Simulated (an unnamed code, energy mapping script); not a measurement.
# CrTe in the zinc-blende structure: J from the energies of magnetic orders

Wanted: the magnetic order of CrTe in the zinc-blende structure, its couplings and an estimate of its ordering temperature, by PBE0.

Program: the unnamed code. Level of theory: PBE0; plane waves, collinear spin, no spin–orbit coupling. Results are calculated unless marked as measured.

### 1. Starting point

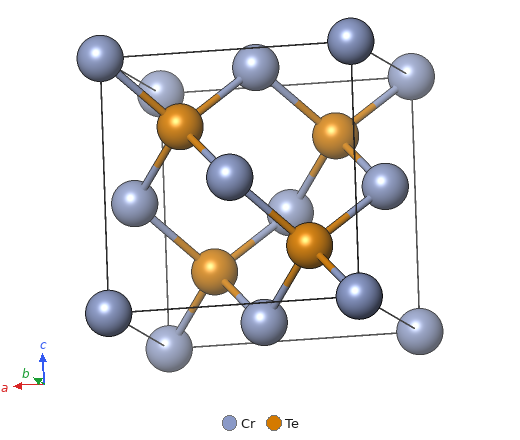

The cell as given, from a free direction (chromium light blue, tellurium orange). This picture shows the conventional cell, with its axes. Bonds to atoms that aren't drawn are left out. Some periodic images of atoms are drawn too.

This cell was built for the study (zincblende prototype, lattice guessed from radii), not taken from an experiment; the compound need not form in this structure.

The cell was relaxed beforehand in the unnamed code under PBE with U = 2.8 eV on Cr d, ortho-atomic projectors, from parallel moments.

A hybrid functional removes part of the self-interaction of all shells with no element-specific parameter, at many times the cost.

### 2. Run 1 (parallel; cell A, 4 atoms)

Each cell gets its own parallel run on the same mesh, so that most of the mesh error cancels in the differences.

Contents of input.yaml:

```yaml
crystal:
  lattice:
    - [0.0, -3.173620314, -3.173620314]
    - [-3.173620314, 0.0, -3.173620314]
    - [3.173620314, 3.173620314, -6.347240628]
  atoms:
    - { symbol: Cr, position: [0.5, 0.5, 0.5], spin: 3.0 }
    - { symbol: Cr, position: [0.0, 0.0, 0.0], spin: 3.0 }
    - { symbol: Te, position: [0.125, 0.125, 0.625] }
    - { symbol: Te, position: [0.625, 0.625, 0.125] }
magnetization:
  spin_polarized: true
kpoints:
  mp_grid: { grid: [6, 6, 6] }
hamiltonian:
  xc: pbe0
scf:
  occupations: { method: fermi_dirac, width: 0.05 }
output:
  eigenvalues: true
```

Command:

```console
dft run input.yaml --threads 4 --pin off --max-ram 8192MiB --backend cpu --events-out ev --progress --plain --runs-dir out
```

Numbers of over 12 decimals in the logs are rounded to 6 here.

Log:

```text
Engine: dft, aarch64-unknown-linux-gnu
Pseudopotentials: kind: paw
Pseudopotential: Cr, paw, valence charge 14, recommended cutoff 420 eV (normal), Cr.paw
Pseudopotential: Te, paw, valence charge 16, recommended cutoff 420 eV (normal), Te.paw
Functional definition: PBE0
  parameter a = 0.25
  parameter kappa = 0.804
  parameter beta = 0.066725
  exchange = (1 - a)*pbe_x(kappa = kappa, mu = beta*pi^2/3) + a*exact_x
  correlation = pbe_c(beta = beta)
Crystal: 4 atoms, lattice volume = 127.857 Å³
Basis set: ecut = 420 eV, 2467 PW (Γ)
Bands: 40, of which v1, the nominal top of the filled ones, is band 30 counted from 1 (29 counted from 0)
Symmetry: 12 space group operations
Space group: F-43m (ITA 216), of the structure as read, at distance tolerance 5.0e-5 Å
Magnetic group: BNS 216.74 (UNI 1576), of the structure as read, at distance tolerance 5.0e-5 Å
k-points: 32 of 216 (time reversal used)
Non-local potential: Cr, projectors of the file, l = 0: 3, l = 1: 2, l = 2: 3, l = 3: 1
Non-local potential: Te, projectors of the file, l = 0: 2, l = 1: 2, l = 2: 2, l = 3: 2
PAW form: soft (Blöchl's): semilocal exchange-correlation on the pseudo side does not see the compensation charge
PAW frozen core: Cr, regenerated for the run's functional, and the local potential with it (the file was generated under x = pbe(κ = 0.804, μ = 0.219515), c = pbe(β = 0.066725))
PAW frozen core: Te, regenerated for the run's functional, and the local potential with it (the file was generated under x = pbe(κ = 0.804, μ = 0.219515), c = pbe(β = 0.066725))
PAW one-centre angular grid: Cr, 590 points (default); XC on 64 Gauss nodes
PAW one-centre angular grid: Te, 590 points (default); XC on 64 Gauss nodes
Initial density: superposition of atomic densities (chi_scale 0.1, normalization cell)
Starting moments: Σ|m| = 6 μB on 2 of 4 sites
Initial wavefunctions: pseudopotential atomic-orbital guess
Functional: x = pbe(κ = 0.804, μ = 0.219515), c = pbe(β = 0.066725), warm-up for x = 0.75 pbe(κ = 0.804, μ = 0.219515) + 0.25 exact, c = pbe(β = 0.066725)
iter 1 solved again at ethr=1.26e-2 eV; its pass at ethr=1.00e-1 eV (dr2=7.58e0 eV) is discarded
SCF iter   1: F=—  HF=-20715.164409 eV  |F-HF|=—  |Δ(HF+E_count)|=         —  Δρ=3.87e-2 (↑3.58e-2 ↓3.87e-2)  dr2=7.86e0  dr2_m=3.03e-1  M=7.734 μB ∫|m|=7.839 μB  β_m=1.00  ethr=1.26e-2  ⟨swp⟩=3.5  Hψ=12445  notcnv=0
preconditioner: auto → Kerker (q_TF=auto, 2.405 Å⁻¹)  [metal: Δε(μ)=0.022 eV  Ē_g=6.758 eV  σ=0.050 eV  W_gap=0.11  n_scr=28 (ndim 8)  ℏωp=16.1 eV  f_vac=0.050  D(μ)=5.93/eV (n_scr^D=48)]
spin=Collinear: Kerker preconditioning applied to the charge; magnetization (m = ρ↑ − ρ↓) channel mixes plain (no charge-response kernel on spin).
SCF iter   2: F=—  HF=-20714.774766 eV  |F-HF|=—  |Δ(HF+E_count)|=   3.90e-1  Δρ=2.35e-2 (↑1.06e-2 ↓2.35e-2)  dr2=1.19e0  dr2_m=2.17e-1  M=8.000 μB ∫|m|=8.447 μB  β_m=1.00  ethr=1.26e-2  ⟨swp⟩=3.4  Hψ=5672  notcnv=0  defer=2
SCF iter   3: F=—  HF=-20714.594268 eV  |F-HF|=—  |Δ(HF+E_count)|=   1.80e-1  Δρ=1.17e-2 (↑1.17e-2 ↓7.67e-3)  dr2=1.93e-1  dr2_m=5.16e-2  M=8.000 μB ∫|m|=8.683 μB  β_m=1.00  ethr=1.99e-3  ⟨swp⟩=4.6  Hψ=6437  notcnv=0  defer=9
SCF iter   4: F=—  HF=-20714.647249 eV  |F-HF|=—  |Δ(HF+E_count)|=   5.30e-2  Δρ=7.69e-3 (↑7.69e-3 ↓3.05e-3)  dr2=1.38e-1  dr2_m=7.98e-3  M=8.000 μB ∫|m|=8.694 μB  β_m=0.30  ethr=3.21e-4  ⟨swp⟩=4.4  Hψ=7539  notcnv=0  defer=3
SCF iter   5: F=—  HF=-20714.714429 eV  |F-HF|=—  |Δ(HF+E_count)|=   6.72e-2  Δρ=3.56e-3 (↑3.56e-3 ↓9.55e-4)  dr2=3.14e-2  dr2_m=3.58e-3  M=8.000 μB ∫|m|=8.780 μB  β_m=1.00  ethr=2.30e-4  ⟨swp⟩=4.1  Hψ=6628  notcnv=0
iter 6 solved again at ethr=3.31e-6 eV; its pass at ethr=5.24e-5 eV (dr2=1.99e-3 eV) is discarded
SCF iter   6: F=—  HF=-20714.750141 eV  |F-HF|=—  |Δ(HF+E_count)|=   3.57e-2  Δρ=4.79e-4 (↑4.79e-4 ↓3.82e-4)  dr2=1.82e-3  dr2_m=4.91e-5  M=8.000 μB ∫|m|=8.784 μB  β_m=1.00  ethr=3.31e-6  ⟨swp⟩=3.2  Hψ=10549  notcnv=0
SCF iter   7: F=—  HF=-20714.778077 eV  |F-HF|=—  |Δ(HF+E_count)|=   2.79e-2  Δρ=8.79e-4 (↑8.79e-4 ↓5.99e-4)  dr2=2.98e-3  dr2_m=4.78e-5  M=8.000 μB ∫|m|=8.785 μB  β_m=0.30  ethr=3.04e-6  ⟨swp⟩=3.0  Hψ=5353  notcnv=0
Mixer restart at iter 7: flushing history
spin-set hold released at iteration 7 (site moments contracting): the magnetisation degrees of freedom join the quasi-Newton model from the next iteration; the mixer history was flushed
[...]
SCF 1 converged in 17 iterations: F = -20714.807224 eV  dr2 = 3.95e-10
  greatest PAW one-centre occupation: 1.000 electrons in one spin orbital (limit 2), on the Cr atom at site 1 (counted from 0), in its partial waves of l = 0
Initial density: handed on by an earlier stage of this run
Starting moments: Σ|m| = 6 μB on 2 of 4 sites; this step starts from the density that it was given
Initial wavefunctions: those handed on with the density
Functional: x = 0.75 pbe(κ = 0.804, μ = 0.219515) + 0.25 exact, c = pbe(β = 0.066725)
Frozen-core exchange: fock
[...]
preconditioner: auto → Kerker (q_TF=auto, 2.405 Å⁻¹)  [metal: Δε(μ)=0.081 eV  Ē_g=9.395 eV  σ=0.050 eV  W_gap=0.38  n_scr=28 (ndim 8)  ℏωp=16.1 eV  f_vac=0.106  D(μ)=0.74/eV (n_scr^D=2)]
[...]
Frozen-core exchange: fock
[...]
preconditioner: auto → none  [insulator: Δε(μ)=0.272 eV  Ē_g=9.555 eV  σ=0.050 eV  W_gap=0.87  n_scr=28 (ndim 8)  ℏωp=16.1 eV  f_vac=0.108  D(μ)=0.23/eV (n_scr^D=0)]
[...]
SCF 7 converged in 3 iterations: F = -20721.748517 eV  dr2 = 4.06e-8
hybrid outer 1: dexx = +4.997e-5 eV, tail = 9.48e-8 eV
Frozen-core exchange: fock
[...]
preconditioner: auto → none  [insulator: Δε(μ)=0.241 eV  Ē_g=9.555 eV  σ=0.050 eV  W_gap=0.83  n_scr=28 (ndim 8)  ℏωp=16.1 eV  f_vac=0.108  D(μ)=0.26/eV (n_scr^D=0)]
[...]
SCF 8 converged in 2 iterations: F = -20721.748518 eV  dr2 = 1.66e-8
hybrid outer 2: dexx = +7.435e-8 eV, tail = 5.21e-8 eV, Δε = 8.54e-4 eV (about 4.26e-4 eV left of the loop's levels)
exact exchange: an outer loop of this run ended on a state whose frontier levels can be filled otherwise, and a further loop was made from that state with electrons moved between them. It converged no lower than the two loops' stops tell apart, in 5 SCF iterations, so its state is not used
Frozen-core exchange: fock
iter 1 solved again at ethr=1.02e-7 eV; its pass at ethr=1.00e-1 eV (dr2=6.14e-5 eV) is discarded
SCF iter   1: F=—  HF=-20721.747760 eV  |F-HF|=—  |Δ(HF+E_count)|=         —  Δρ=3.16e-4 (↑3.16e-4 ↓8.59e-7)  dr2=1.15e-4  dr2_m=2.92e-5  M=8.000 μB ∫|m|=9.461 μB  β_m=0.30  ethr=1.02e-7  ⟨swp⟩=4.2  Hψ=8494  notcnv=0
preconditioner: auto → none  [insulator: Δε(μ)=0.235 eV  Ē_g=9.555 eV  σ=0.050 eV  W_gap=0.81  n_scr=28 (ndim 8)  ℏωp=16.1 eV  f_vac=0.108  D(μ)=0.28/eV (n_scr^D=0)]
SCF iter   2: F=—  HF=-20721.747904 eV  |F-HF|=—  |Δ(HF+E_count)|=   1.44e-4  Δρ=2.56e-4 (↑2.56e-4 ↓1.65e-5)  dr2=4.37e-5  dr2_m=2.03e-5  M=8.000 μB ∫|m|=9.461 μB  β_m=0.55  ethr=1.02e-7  ⟨swp⟩=2.7  Hψ=4804  notcnv=0  defer=2
SCF iter   3: F=—  HF=-20721.747966 eV  |F-HF|=—  |Δ(HF+E_count)|=   6.19e-5  Δρ=1.12e-4 (↑1.12e-4 ↓2.77e-5)  dr2=1.18e-5  dr2_m=3.94e-6  M=8.000 μB ∫|m|=9.461 μB  β_m=0.56  ethr=5.03e-8  ⟨swp⟩=3.5  Hψ=5773  notcnv=0  defer=2
iter 4 solved again at ethr=1.44e-9 eV; its pass at ethr=1.79e-8 eV (dr2=8.62e-7 eV) is discarded
SCF iter   4: F=—  HF=-20721.747964 eV  |F-HF|=—  |Δ(HF+E_count)|=   1.79e-6  Δρ=3.02e-5 (↑3.02e-5 ↓1.63e-5)  dr2=1.62e-6  dr2_m=4.02e-7  M=8.000 μB ∫|m|=9.461 μB  β_m=0.63  ethr=1.44e-9  ⟨swp⟩=3.2  Hψ=10736  notcnv=0  defer=10
SCF iter   5: F=—  HF=-20721.747966 eV  |F-HF|=—  |Δ(HF+E_count)|=   1.94e-6  Δρ=1.65e-5 (↑1.65e-5 ↓5.42e-6)  dr2=4.73e-7  dr2_m=8.07e-8  M=8.000 μB ∫|m|=9.461 μB  β_m=0.71  ethr=1.44e-9  ⟨swp⟩=3.4  Hψ=5188  notcnv=0  defer=8
SCF iter   6: F=-20721.747966 eV  HF=-20721.747966 eV  |F-HF|=1.07e-7  |Δ(HF+E_count)|=   2.40e-7  Δρ=7.91e-6 (↑7.91e-6 ↓1.45e-6)  dr2=1.41e-7  dr2_m=1.58e-8  M=8.000 μB ∫|m|=9.461 μB  ethr=6.57e-10  ⟨swp⟩=3.9  Hψ=6186  notcnv=0  defer=6
SCF 9 stopped early in 6 iterations: F = -20721.747966 eV  dr2 = 1.41e-7
hybrid outer 1: dexx = +4.650e-4 eV, tail = 8.82e-7 eV
Frozen-core exchange: fock
SCF iter   1: F=—  HF=-20721.747970 eV  |F-HF|=—  |Δ(HF+E_count)|=         —  Δρ=2.38e-6 (↑2.38e-6 ↓6.26e-7)  dr2=1.14e-8  dr2_m=1.89e-9  M=8.000 μB ∫|m|=9.461 μB  β_m=0.30  ethr=7.35e-9  ⟨swp⟩=5.7  Hψ=6468  notcnv=0
preconditioner: auto → none  [insulator: Δε(μ)=0.181 eV  Ē_g=9.554 eV  σ=0.050 eV  W_gap=0.71  n_scr=28 (ndim 8)  ℏωp=16.1 eV  f_vac=0.107  D(μ)=0.36/eV (n_scr^D=0)]
SCF iter   2: F=-20721.747970 eV  HF=-20721.747970 eV  |F-HF|=5.55e-9  |Δ(HF+E_count)|=   2.46e-8  Δρ=2.44e-6 (↑2.44e-6 ↓6.34e-7)  dr2=1.05e-8  dr2_m=2.02e-9  M=8.000 μB ∫|m|=9.461 μB  ethr=7.85e-12  ⟨swp⟩=4.5  Hψ=6584  notcnv=0  defer=9
SCF 10 converged in 2 iterations: F = -20721.747970 eV  dr2 = 1.05e-8
hybrid outer 2: dexx = +4.127e-8 eV, tail = 3.00e-8 eV, Δε = 6.10e-4 eV (about 1.79e-4 eV left of the loop's levels)
exact exchange: an outer loop of this run ended on a state whose frontier levels can be filled otherwise, and a further loop was made from that state with electrons moved between them. It converged no lower than the two loops' stops tell apart, in 8 SCF iterations, so its state is not used
this state was not tested for a lower state beside it, because the functional holds exact exchange (a hybrid, or Hartree-Fock), whose exchange loop this test does not read (fock_operator); the stability check (scf.self_checks: high) cannot read this state: a pseudopotential is PAW: the check reads norm-conserving sets alone
hybrid SCF converged: 5 outer / 30 inner (+17 warm-up), last move |dexx| = 6.28e-9 eV, tail = 1.02e-8 eV
Magnetization: 8.0000 μB (34.0000 up, 26.0000 down)
Absolute magnetization: 9.4737 μB (∫|ρ↑−ρ↓|, with the PAW one-centre terms)
Spin contamination: 0.5334 ħ² per cell (⟨S²⟩ above its minimum at these occupations)
Per-site moments (μB) at R_I (Å): [(3.881443, 1.133730), (3.881443, 1.133730), (-0.259392, 1.133730), (-0.259392, 1.133730)]
Free energy (F): -20721.748518 eV
Frozen-core exchange: fock
Harris-Foulkes:  -20721.748518 eV  (|F-HF|=5.82e-10)
Internal energy: -20721.745674 eV  (E = F + TS)
E sigma→0 (E₀):  -20721.747096 eV
Entropy (-TS):   -0.002844 eV (-0.711 meV/atom)
Fermi energy:    6.601838 eV
--- Per-component energies (eV) ---
  E_band       = -1341.805759
  E_kinetic    = 1044.053753
  E_local      = -7130.439601  (includes V_loc(G=0)·N_el)
  E_nonlocal   = -447.120996
  E_hartree    = 3589.097558
  E_xc         = -401.523235
  E_vxc        = -428.264828  (∫ρ·V_xc dr)
  E_exx        = -228.908116  (= α·E_x^exact, valence–valence)
  E_paw        = -11629.689073  (= ΣΔE_a)
  E_vpaw       = -1100.413304  (= ΣTr[D̂ρ^β])
  E_aug_tail   = 0.000363  (compensation charges beyond the density's cutoff)
  E_ewald      = -5516.497575
  E_core_change = -0.718752  (= ΣΔE_core)
  E_smearing   = -0.002844  (= −TS)
  E_closure    = 0.000000  (closes the sum)
  Σ components = -20721.748518   (vs F -20721.748518, Δ=0.00e0)
--- Band table (eV; the first three rows and the last of 64) ---
  k-point 0 ↑: bands = [... 26 lower, 3.9159, 3.9159, 4.0971, 4.0971, 4.6549, 7.5520, 7.5520, 9.0573, ... 6 higher]
  k-point 1 ↑: bands = [... 26 lower, 3.9149, 3.9149, 4.0675, 4.0675, 4.8139, 7.6562, 7.6562, 8.3704, ... 6 higher]
  k-point 2 ↑: bands = [... 26 lower, 3.9198, 3.9198, 4.0026, 4.0026, 5.2928, 7.3597, 7.9262, 7.9262, ... 6 higher]
  k-point 31 ↓: bands = [... 26 lower, 9.9330, 9.9330, 10.8470, 10.8470, 11.2265, 11.2265, 12.0692, 12.0692, ... 6 higher]
```

Elapsed: 11 min, on 4 threads of Arm Neoverse V1, shared host; peak memory 5.9 GiB.

Spin moment in the sphere by atom:

| atom | spin moment in the sphere (μB) |
| --- | --- |
| Cr1 | 3.88 |
| Cr2 | 3.88 |
| Te3 | -0.26 |
| Te4 | -0.26 |

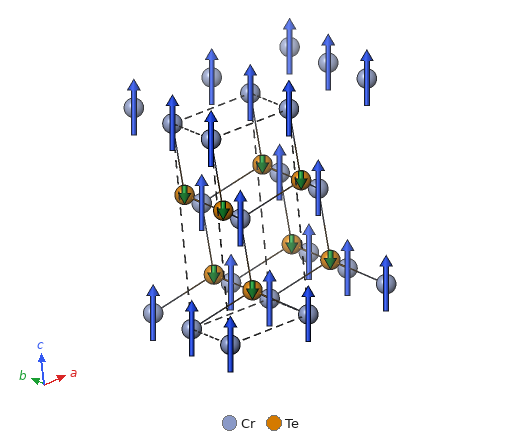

Spin moment in the sphere as arrows, the longest 3.88 μB. Up and down stand for the sign. Arrows give size and sign along the axis of quantisation, drawn up and down the page. Each arrow also spans its atom, so small moments look longer than they are. The two directions have two colours. Bonds to atoms that aren't drawn are left out. 2×2×1 cells are drawn. Some periodic images of atoms are drawn too.

The run ends ferromagnetic.

### 3. Compensated +− start in cell A (4 atoms)

This order reverses 6 of the 12 neighbours at 4.49 Å and 6 of the 6 neighbours at 6.35 Å, counted for an average magnetic atom.

input.yaml: that of step 2 with these lines changed.

```diff
@@ -7,3 +7,3 @@
     - { symbol: Cr, position: [0.5, 0.5, 0.5], spin: 3.0 }
-    - { symbol: Cr, position: [0.0, 0.0, 0.0], spin: 3.0 }
+    - { symbol: Cr, position: [0.0, 0.0, 0.0], spin: -3.0 }
     - { symbol: Te, position: [0.125, 0.125, 0.625] }
```

Log:

```text
[...]
Crystal: 4 atoms, lattice volume = 127.857 Å³
Basis set: ecut = 420 eV, 2467 PW (Γ)
Bands: 40, of which v1, the nominal top of the filled ones, is band 30 counted from 1 (29 counted from 0)
Symmetry: 6 space group operations
[...]
k-points: 32 of 216 (time reversal used)
[...]
Starting moments: Σ|m| = 6 μB on 2 of 4 sites
Starting magnetic order: antiferromagnet; a translation exchanges its spin sublattices: spin-degenerate at every k-point
[...]
the translation (0.5, 0.5, 0.5) carries every atom to within crystal.symmetry.tolerance of an atom of its element with the starting moment reversed, but both spin channels are solved: under a hybrid functional one channel is solved only on norm-conserving pseudopotentials (hamiltonian.pseudopotentials.kind)
[...]
SCF iter  14: F=—  HF=-20714.498906 eV  |F-HF|=—  |Δ(HF+E_count)|=   2.72e-4  Δρ=5.77e-5 (↑4.51e-5 ↓5.77e-5)  dr2=1.16e-6  dr2_m=2.93e-6  M=-0.001 μB ∫|m|=8.320 μB  β_m=0.30  ethr=1.92e-9  ⟨swp⟩=3.0  Hψ=9476  notcnv=0  defer=1
[...]
spin-set hold released at iteration 14 (settled: charge residual and site-moment steps within their bounds): the magnetisation degrees of freedom join the quasi-Newton model from the next iteration; the mixer history was flushed
SCF iter  15: F=—  HF=-20714.499043 eV  |F-HF|=—  |Δ(HF+E_count)|=   1.37e-4  Δρ=7.17e-5 (↑7.17e-5 ↓4.65e-5)  dr2=2.04e-6  dr2_m=3.91e-6  M=0.000 μB ∫|m|=8.321 μB  β_m=0.65  ethr=1.92e-9  ⟨swp⟩=3.8  Hψ=5752  notcnv=0  defer=1
[...]
SCF iter  22: F=-20714.499181 eV  HF=-20714.499181 eV  |F-HF|=6.91e-11  |Δ(HF+E_count)|=   1.87e-9  Δρ=2.40e-7 (↑2.40e-7 ↓1.85e-7)  dr2=1.95e-10  dr2_m=1.93e-11  M=-0.000 μB ∫|m|=8.324 μB  ethr=2.79e-12  ⟨swp⟩=3.3  Hψ=5909  notcnv=0
SCF 1 converged in 22 iterations: F = -20714.499181 eV  dr2 = 1.95e-10
[...]
Frozen-core exchange: fock
[...]
SCF 2 converged in 9 iterations: F = -20721.124036 eV  dr2 = 9.24e-8
[...]
hybrid outer 1: dexx = +1.125e-1 eV, tail = 1.10e-1 eV
Frozen-core exchange: fock
[...]
SCF 3 converged in 8 iterations: F = -20721.272515 eV  dr2 = 4.45e-8
[...]
Frozen-core exchange: fock
[...]
SCF 4 converged in 7 iterations: F = -20721.298692 eV  dr2 = 5.62e-8
[...]
Frozen-core exchange: fock
[...]
SCF 5 converged in 7 iterations: F = -20721.311022 eV  dr2 = 3.99e-8
hybrid outer 4: dexx = +7.586e-3 eV, tail = inf eV, Δε = 3.13e-1 eV (about 6.45e-1 eV left of the loop's levels)
Frozen-core exchange: fock
[...]
SCF 6 converged in 7 iterations: F = -20721.324062 eV  dr2 = 1.73e-8
[...]
Frozen-core exchange: fock
[...]
SCF 7 converged in 7 iterations: F = -20721.330355 eV  dr2 = 3.88e-8
hybrid outer 6: dexx = +4.508e-3 eV, tail = inf eV, first dr2_mag = 1.65e-4 eV (risen), Δε = 1.23e-1 eV (about 3.74e-1 eV left of the loop's levels)
Frozen-core exchange: fock
[...]
SCF 8 converged in 6 iterations: F = -20721.340678 eV  dr2 = 4.98e-8
[...]
Frozen-core exchange: fock
[...]
SCF 9 converged in 6 iterations: F = -20721.352582 eV  dr2 = 7.32e-9
[...]
Frozen-core exchange: fock
[...]
SCF 10 converged in 4 iterations: F = -20721.357135 eV  dr2 = 5.99e-8
[...]
Frozen-core exchange: fock
[...]
SCF 11 converged in 5 iterations: F = -20721.358345 eV  dr2 = 8.48e-8
[...]
Frozen-core exchange: fock
[...]
SCF 12 stopped early in 3 iterations: F = -20721.359431 eV  dr2 = 4.52e-5
[...]
Frozen-core exchange: fock
[...]
SCF 13 converged in 24 iterations: F = -20721.359829 eV  dr2 = 3.47e-8
[...]
Frozen-core exchange: fock
[...]
SCF 14 converged in 6 iterations: F = -20721.359822 eV  dr2 = 2.22e-9
[...]
at 8 of the mixer's solves, all of them in the SCFs whose states led to this one, it left a direction of its history that read negative out of its fit and stepped the other way along it
[...]
Magnetization: 0.0416 μB (30.0208 up, 29.9792 down)
Absolute magnetization: 9.0415 μB (∫|ρ↑−ρ↓|, with the PAW one-centre terms)
[...]
Per-site moments (μB) at R_I (Å): [(3.804476, 1.133730), (-3.786626, 1.133730), (-0.174234, 1.133730), (0.180473, 1.133730)]
Free energy (F): -20721.359822 eV
Frozen-core exchange: fock
[...]
Internal energy: -20721.353075 eV  (E = F + TS)
E sigma→0 (E₀):  -20721.356449 eV
Entropy (-TS):   -0.006747 eV (-1.687 meV/atom)
Fermi energy:    6.478612 eV
[...]
--- Band table (eV; the first three rows and the last of 64) ---
  k-point 0 ↑: bands = [... 26 lower, 4.5115, 4.5115, 6.1680, 8.4665, 8.4665, 9.7144, 10.9472, 11.0509, ... 6 higher]
  k-point 1 ↑: bands = [... 26 lower, 4.4998, 4.4998, 5.9710, 8.4582, 8.4582, 9.9612, 11.0041, 11.0793, ... 6 higher]
  k-point 2 ↑: bands = [... 26 lower, 4.4759, 4.4759, 5.6228, 8.4422, 8.4422, 10.4000, 11.1356, 11.1356, ... 6 higher]
  k-point 31 ↓: bands = [... 26 lower, 3.9004, 4.5221, 4.8941, 5.4622, 5.6257, 10.0224, 10.5617, 11.1135, ... 6 higher]
```

Elapsed: 14 min, on 4 threads; peak memory 5.8 GiB; 55 min of CPU time.

Spin moment in the sphere by atom:

| atom | spin moment in the sphere (μB) |
| --- | --- |
| Cr1 | 3.80 |
| Cr2 | -3.79 |
| Te3 | -0.17 |
| Te4 | 0.18 |

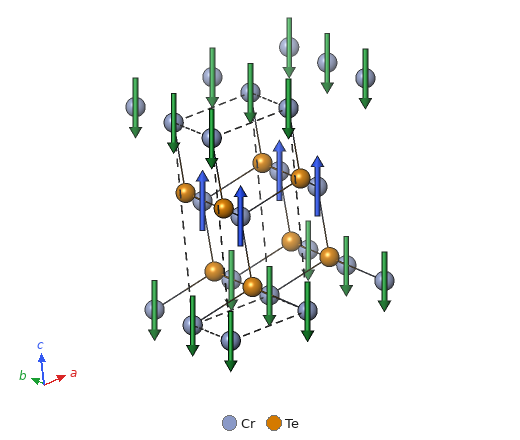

Spin moment in the sphere as arrows, the longest 3.80 μB. Up and down stand for the sign. Arrows give size and sign along the axis of quantisation, drawn up and down the page. The two directions have two colours. Bonds to atoms that aren't drawn are left out. 2×2×1 cells are drawn. Some periodic images of atoms are drawn too.

The run ends antiferromagnetic, 195.32 meV a magnetic atom above the parallel order of its cell (energies taken at zero occupation width, not the printed F).

(Part 1 of 2 ends here.)

[Logs and program files are shortened in this print: banners, set-up blocks, solver, clock and traceback lines can be left out without a mark of their own.]

[Logs are printed without paths, hosts, clocks, repeated set-up lines and the standing remarks that a program may print on its own settings, such as how far it seeks lower states.]

[Hosts, paths, dates, database ids (printed as entryN), source tags and the programs' standing remarks are cut or masked in the printed files.]

[Where a cell is said to come from a database of computed structures, the database is the Materials Project.]
